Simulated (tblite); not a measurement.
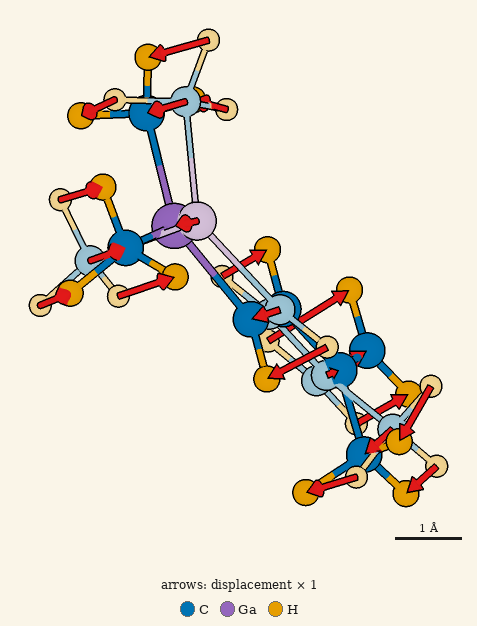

A relaxation of C7H13Ga. The starting structure is drawn faded, the final one solid; red arrows show the displacements, at their true length. The two geometries are superimposed by the best rigid fit.

The picture is a ball-and-stick view, seen from a free direction.

The calculation used tblite, GFN2-xTB geometry optimisation, gas phase. 

> Which element moves most?

Hydrogen: up to 1.47 Å, against 0.90 Å for carbon.

> What happened in the run?

After 164 geometry steps the energy has fallen by 80.2 kJ/mol. The atom that moves furthest after the best rigid fit is an H atom (1.47 Å). By element the largest moves are H 1.47 Å, C 0.90 Å, Ga 0.48 Å. Some distances before and after: C–Ga 2.148 → 2.023 Å, C–Ga 1.973 → 2.046 Å, C–H 1.137 → 1.094 Å, C–Ga 2.004 → 2.044 Å. Bond angles that change, for instance: Ga–C–H 124.8° → 111.3°, Ga–C–H 122.2° → 110.0°, Ga–C–H 101.1° → 113.0°.

Time and hardware: the GFN2-xTB geometry optimisation behind this (21 atoms in its input) took 4.5 s of wall time on one thread of Intel Xeon at 2.5 GHz, with a peak memory of 0.18 GiB. The host was shared with other jobs.
